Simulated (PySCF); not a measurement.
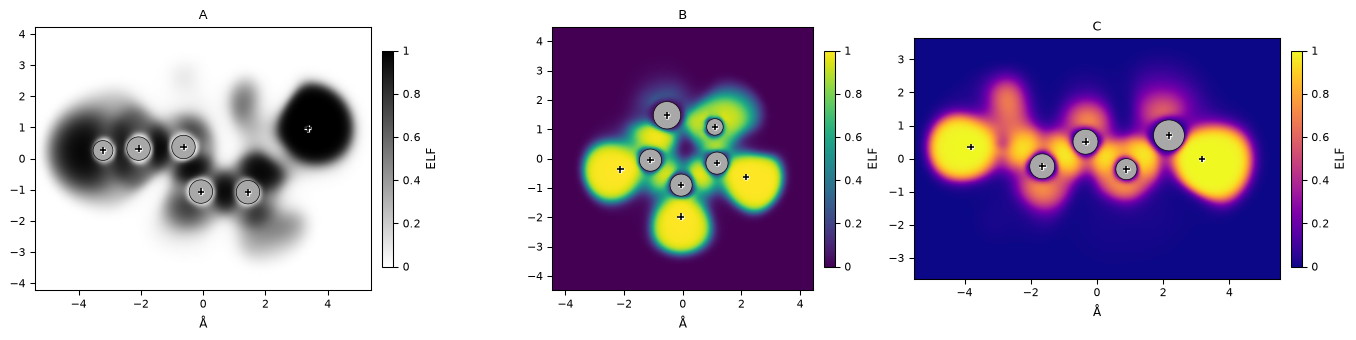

The ELF of 3 systems, each on a plane through atoms (crosses mark nuclei in the plane; grey discs cover the cores).

Level of theory: PBE0/pcSseg-1, SCF density, gas phase, non-relativistic (PySCF 2.14.0).

System 1: C6H16BN, the plane of atoms N2, B1 and H9. Geometry: PBE0-D3(BJ)/def2-SVP.

```xyz
24

B    -2.2978    0.3789   -0.9512
N    -1.0156   -0.0973   -0.0438
C    -1.3530    0.0893    1.3760
C    -0.7583   -1.5224   -0.3074
C     0.1480    0.7452   -0.4295
C     1.4454    0.4654    0.2770
C     2.4173   -0.5564   -0.2462
C     2.7180    0.9024   -0.3901
H    -3.2331   -0.3350   -0.6060
H    -1.9665    0.1979   -2.1182
H    -2.4780    1.5620   -0.6849
H    -2.2765   -0.4630    1.5879
H    -1.5362    1.1548    1.5612
H    -0.5454   -0.2744    2.0295
H    -0.5076   -1.6468   -1.3680
H     0.0626   -1.8999    0.3196
H    -1.6789   -2.0819   -0.1023
H    -0.1683    1.7855   -0.2653
H     0.2676    0.6232   -1.5162
H     1.4269    0.5988    1.3638
H     2.9911   -1.1410    0.4776
H     2.1395   -1.1077   -1.1488
H     3.5012    1.3415    0.2323
H     2.6404    1.3430   -1.3883
```

System 2: C5H7NO2Si, the plane of atoms C2, C3 and C9. Geometry: GFN2-xTB.

```xyz
16

N     3.5397    0.2581    0.0528
C     2.4196    0.1221    0.2319
C     0.9972   -0.0360    0.4312
C     0.5224   -1.3143   -0.2784
O    -0.8233   -1.5830   -0.0178
Si   -2.0489   -0.5108   -0.0355
C    -1.2121    1.1974    0.2668
O    -1.7653    2.1895    0.6756
C     0.2710    1.2182   -0.0816
H     0.8091   -0.1496    1.5065
H     0.6820   -1.2177   -1.3597
H     1.0970   -2.1747    0.0819
H    -2.6870   -0.4462   -1.3507
H    -2.8870   -0.9269    1.0722
H     0.7325    2.1225    0.3257
H     0.3455    1.2604   -1.1732
```

System 3: C3H3BF2O, the plane of atoms C3, C4 and B5. Geometry: GFN2-xTB.

```yaml
atoms:
  - { symbol: O, position_ang: [-0.2357, -1.3933, 0.2283] }
  - { symbol: C, position_ang: [-1.1806, -0.6229, 0.0280] }
  - { symbol: C, position_ang: [-0.8903, 0.7643, -0.1971] }
  - { symbol: C, position_ang: [0.4419, 0.9539, -0.1393] }
  - { symbol: B, position_ang: [1.1704, -0.4734, 0.1584] }
  - { symbol: F, position_ang: [1.7506, -0.6078, 1.3711] }
  - { symbol: F, position_ang: [1.8963, -1.0006, -0.8520] }
  - { symbol: H, position_ang: [-2.1963, -1.0206, 0.0318] }
  - { symbol: H, position_ang: [-1.6616, 1.4932, -0.3796] }
  - { symbol: H, position_ang: [0.9143, 1.9119, -0.2720] }
```

Which map belongs to which system?

Panel A is system 2, C5H7NO2Si: the plane holds N, C and H. C–N (1.14 Å): the ELF peaks at about 0.85 between the atoms: a multiple bond. Panel B is system 3, C3H3BF2O: the plane holds O, C, B and H. C–O (1.24 Å): the ELF peaks at about 0.85 between the atoms; a polar covalent bond. Panel C is system 1, C6H16BN: the plane holds B, N, C and H. C–N (1.49 Å): the ELF peaks at about 0.95 between the atoms, as expected for localised, covalent bonding.

Timing: 3 timed runs behind this (PBE0/pcSseg-1 NMR shielding; inputs of 10 to 24 atoms) took 46 s to 2.5 min of wall time each, on one thread of Intel Xeon at 2.5 GHz. The hosts were shared with other jobs.
